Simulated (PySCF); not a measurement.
## Run report: C$_{2}$H$_{4}$BF$_{3}$, NMR shielding calculation

The run: NMR shielding calculation of C$_{2}$H$_{4}$BF$_{3}$. Method and program: GIAO KT3/pcSseg-2 NMR shielding, non-relativistic, gas phase (PySCF 2.14.0).

The geometry comes from this level: PBE0-D3(BJ)/def2-SVP. Figures and captions count atoms from 1; the log counts them from 0 in places.

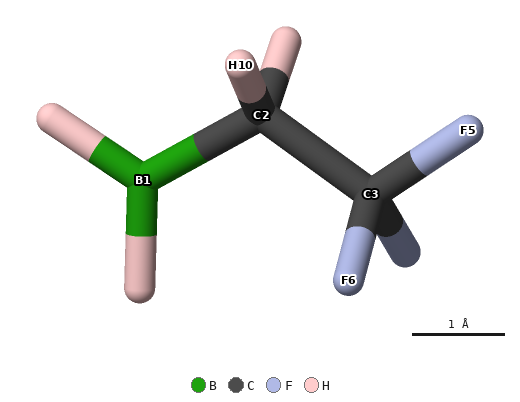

**Figure 1.** The structure (stick view, seen at a tilt; atoms are numbered from 1 in the order of the input).

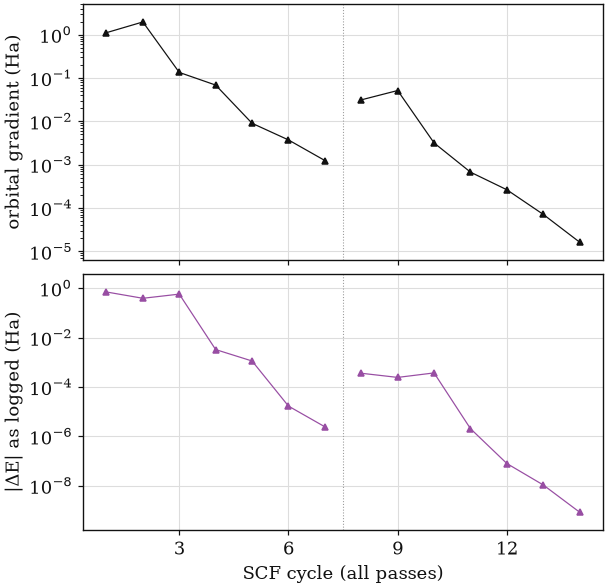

**Figure 2.** Convergence of the self-consistent field: orbital gradient and size of the energy change against the SCF cycle. The dotted line marks the change from a coarse to the final integration grid. The first 7 cycles use a coarse grid, the final grid takes over at cycle 8, and the field converges after 14 cycles in all.

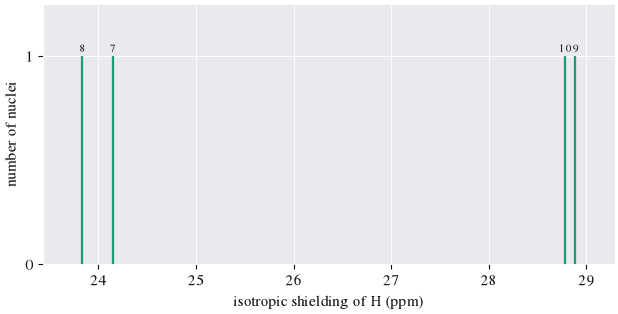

**Figure 3.** Isotropic shieldings of the hydrogen nuclei in this fixed geometry, labelled by atom number; shielding grows to the right, so chemical shift grows to the left. The least shielded is H8 (23.8 ppm), the most shielded H9 (28.9 ppm).

The input that produced these results follows, with the program's output.

### Input file
```
{"job": {"kind": "nmr", "xc": "KT3", "basis": "pcSseg-2", "pop": false}, "charge": 0, "multiplicity": 1}
B     -1.437049     0.223292    -0.267827
C      0.043144     0.568396     0.096728
C      1.016447    -0.574562     0.106164
F      1.087616    -1.168910    -1.090516
F      2.254716    -0.177521     0.424743
F      0.661464    -1.508822     0.996467
H     -2.252946     1.113732    -0.256811
H     -1.781843    -0.894683    -0.559589
H      0.405456     1.340008    -0.606207
H      0.063031     1.063070     1.083838
```

The first line tells a small driver script what to run in PySCF; the rest is the geometry in Å.

Command:
```bash
OMP_NUM_THREADS=1 python <driver script> task.json out
```

### What the program printed
```
coarse grid: 9000 points
cycle   1  E = -408.1930624786  dE =  7.066e-01  |g| = 1.112e+00  |ddm| = 2.013e+00
cycle   2  E = -407.8006710530  dE =  3.924e-01  |g| = 1.966e+00  |ddm| = 1.370e+00
cycle   3  E = -408.3795769536  dE = -5.789e-01  |g| = 1.344e-01  |ddm| = 9.181e-01
cycle   4  E = -408.3828507799  dE = -3.274e-03  |g| = 6.855e-02  |ddm| = 1.469e-01
cycle   5  E = -408.3839800807  dE = -1.129e-03  |g| = 8.992e-03  |ddm| = 5.385e-02
cycle   6  E = -408.3839968693  dE = -1.679e-05  |g| = 3.711e-03  |ddm| = 9.272e-03
cycle   7  E = -408.3839992997  dE = -2.430e-06  |g| = 1.241e-03  |ddm| = 3.150e-03
final grid: 89928 points
cycle   8  E = -408.3838812411  dE = -3.594e-04  |g| = 3.124e-02  |ddm| = 1.180e-01
cycle   9  E = -408.3836372551  dE =  2.440e-04  |g| = 5.133e-02  |ddm| = 3.340e-02
cycle  10  E = -408.3840084000  dE = -3.711e-04  |g| = 3.162e-03  |ddm| = 2.116e-02
cycle  11  E = -408.3840104379  dE = -2.038e-06  |g| = 6.689e-04  |ddm| = 2.820e-03
cycle  12  E = -408.3840105168  dE = -7.891e-08  |g| = 2.620e-04  |ddm| = 5.993e-04
cycle  13  E = -408.3840105275  dE = -1.067e-08  |g| = 7.063e-05  |ddm| = 1.633e-04
cycle  14  E = -408.3840105283  dE = -8.375e-10  |g| = 1.611e-05  |ddm| = 5.366e-05
converged SCF energy = -408.3840105283

GIAO shielding tensors (ppm)
atom      isotropic    diamagn.    paramagn.     s11        s22        s33       span
  0 B       15.905     192.284    -176.379    -50.023    -28.121    125.857    175.880
  1 C      142.345     248.438    -106.093    117.157    148.598    161.279     44.123
  2 C       46.085     239.870    -193.786     40.866     45.996     51.393     10.527
  3 F      242.433     471.441    -229.008    161.445    234.023    331.830    170.385
  4 F      237.526     468.888    -231.362    156.465    224.513    331.600    175.135
  5 F      241.135     471.558    -230.423    160.358    231.640    331.405    171.047
  6 H       24.149      28.881      -4.733     18.242     26.781     27.424      9.182
  7 H       23.834      29.780      -5.947     16.417     26.817     28.266     11.849
  8 H       28.885      30.050      -1.165     24.752     28.373     33.529      8.777
  9 H       28.781      30.112      -1.331     24.701     28.255     33.387      8.687
```

### Summary

- outcome: converged
- total energy: −408.384011 hartree
- HOMO: −8.42 eV
- LUMO: −2.83 eV
- dipole moment: 2.11 D
- isotropic shielding, B: 15.9 ppm
- isotropic shielding, C: 46.1 to 142.3 ppm
- isotropic shielding, F: 237.5 to 242.4 ppm
- isotropic shielding, H: 23.8 to 28.9 ppm
- hardware: 1 CPU thread, shared host
- wall time: 36 s
- peak memory: 0.82 GiB

Hardware: one thread of Arm Neoverse V2. The machine was shared with other jobs.
